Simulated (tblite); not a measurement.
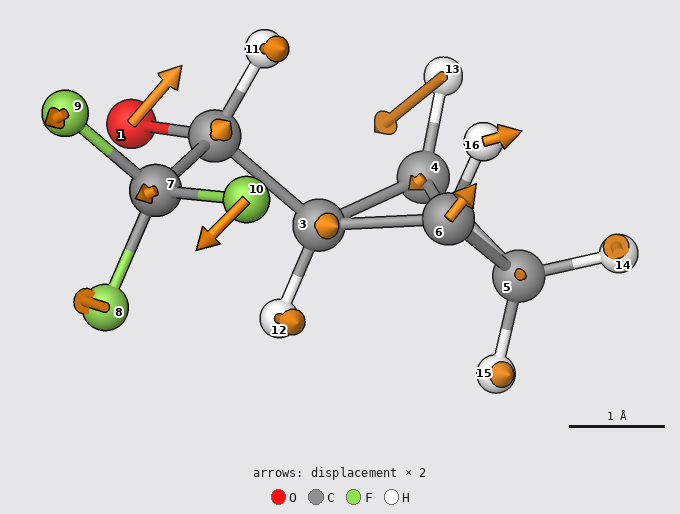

This is a relaxation of C6H6F3O (multiplicity 2). The starting structure is drawn; orange arrows show the displacements, magnified 2 times. The two geometries are superimposed by the best rigid fit.

The picture is a ball-and-stick view, seen at a tilt.

These are results of GFN2-xTB geometry optimisation, gas phase (tblite), not measurements. 

What did the optimiser do to the structure, and how much energy did it gain?

Over 88 geometry steps the energy falls by 41.3 kJ/mol. An H atom moves most after the best rigid fit: 0.71 Å. By element the largest moves are H 0.71 Å, O 0.42 Å, F 0.38 Å, C 0.25 Å. Among the contacts that change: C–C 1.532 → 1.582 Å, C–H 1.096 → 1.069 Å, C–O 1.327 → 1.301 Å, C–F 1.358 → 1.333 Å. Bond angles that change, for instance: C–C–H 112.5° → 133.8°, C–C–H 112.2° → 132.5°, C–C–H 125.7° → 132.1°. Among other motions, torsion angles change about C–C by about 25°. The run took 0.62 s on 1 thread of Arm Neoverse V1 (shared host).
